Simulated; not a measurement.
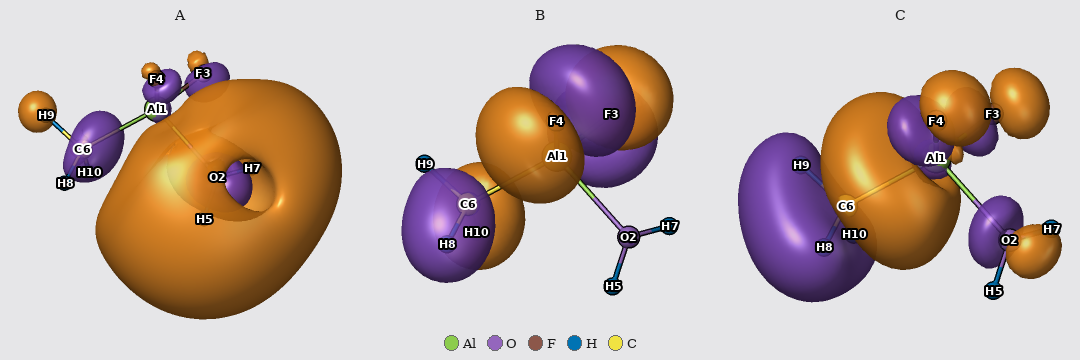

CH5AlF2O. Three frontier orbitals at ±0.06 Å⁻³ᐟ² (orange and purple are the two phases), in no order.

The product side of a reaction path; geometry: PBE0-D4/def2-TZVP.

The calculation used an electronic-structure code, RKS PBE0-D4/def2-TZVPP.

The calculation's input:

```
crystal:
  periodic: [false, false, false]
  atoms:
    - {symbol: Al, position_ang: [-0.678469, 0.023542, -0.494098]}
    - {symbol: O, position_ang: [1.053316, 0.646914, -1.228336]}
    - {symbol: F, position_ang: [-0.697364, -1.256934, -1.571402]}
    - {symbol: F, position_ang: [-1.685096, 1.276760, -0.898677]}
    - {symbol: H, position_ang: [1.793681, 0.755429, -0.622763]}
    - {symbol: C, position_ang: [-0.318757, -0.312926, 1.385767]}
    - {symbol: H, position_ang: [1.310757, 0.021107, -1.918004]}
    - {symbol: H, position_ang: [-0.007592, 0.592518, 1.916837]}
    - {symbol: H, position_ang: [-1.221120, -0.670643, 1.890991]}
    - {symbol: H, position_ang: [0.450643, -1.075666, 1.539684]}
basis:
  gaussian: {orbitals: def2-TZVPP}
hamiltonian: {xc: pbe0, dispersion: d4}
output: {orbitals: {seedname: orbitals}}
```

Run with:

```sh
dft run in.yaml --threads 4 --pin off --events-out ev --progress --plain --max-ram 9574MiB
```

### Order the three orbitals by energy and name them.

B is the HOMO−1 (−10.26 eV). By Hirshfeld shares it lies mainly on F4 (about 50 %) and F3 (about 30 %); largely a combination of lone pairs on F4 and F3. C is the HOMO (−8.32 eV). Its weight (Hirshfeld) is mainly on C6 (about 50 %) and Al1 (about 20 %). A is the LUMO (−0.62 eV). Its weight (Hirshfeld) is mainly on H5 (about 35 %), H7 (about 20 %), O2 (about 20 %) and Al1 (about 15 %).

### What is the HOMO–LUMO gap?

7.70 eV between the orbital energies.

Time and hardware: the PBE0-D4/def2-TZVPP run behind this (10 atoms in its input) needed 4.2 s on 4 threads of AMD EPYC. The host was shared, and the program was a development build.
